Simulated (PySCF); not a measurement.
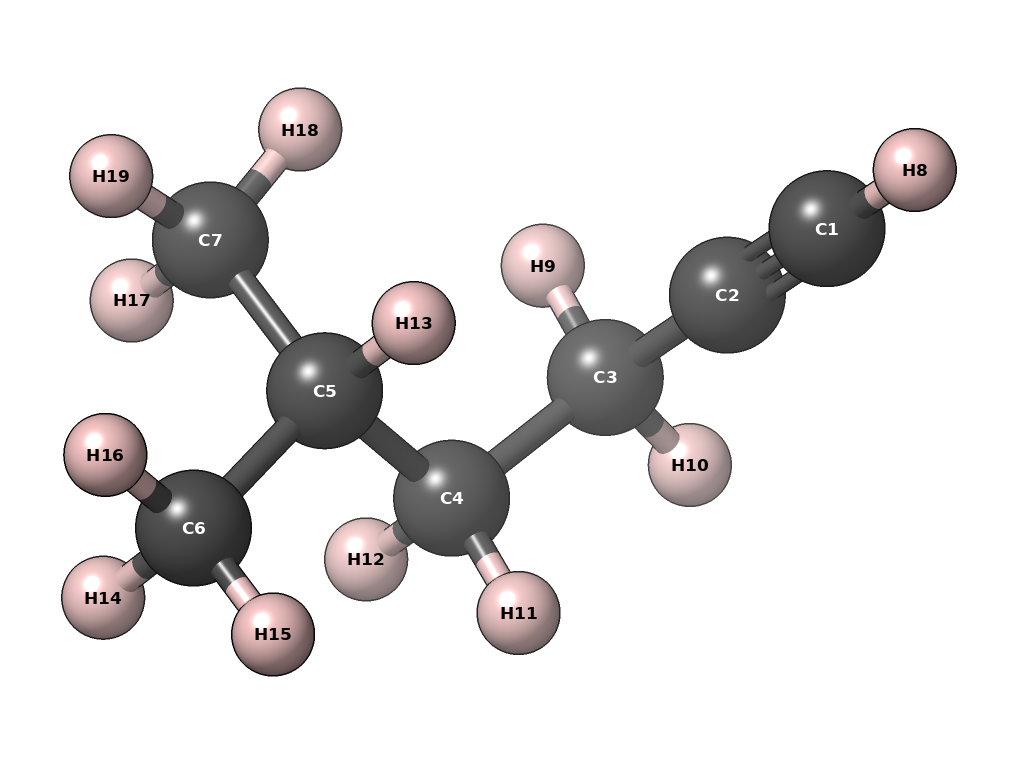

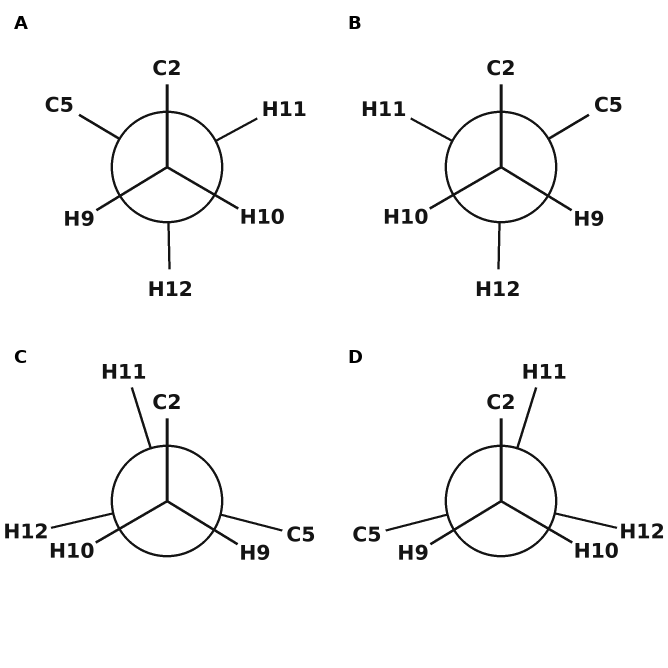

Distant atoms are faded towards the background colour. Bonds that would overlap in a projection are set slightly apart. Geometry: an end point of a reaction path computed with GFN2-xTB.

Q: Which Newman projection shows the view along C3–C4, with C3 in front?

A: B. The torsion angle C2–C3–C4–C5 is 59°, synclinal (gauche).

The PBE0/pcSseg-1 NMR shielding run behind this (19 atoms in its input) took 45 s (wall time) on one thread of Arm Neoverse N1, with a peak memory of 0.82 GiB. The host was shared, so the time is rough.
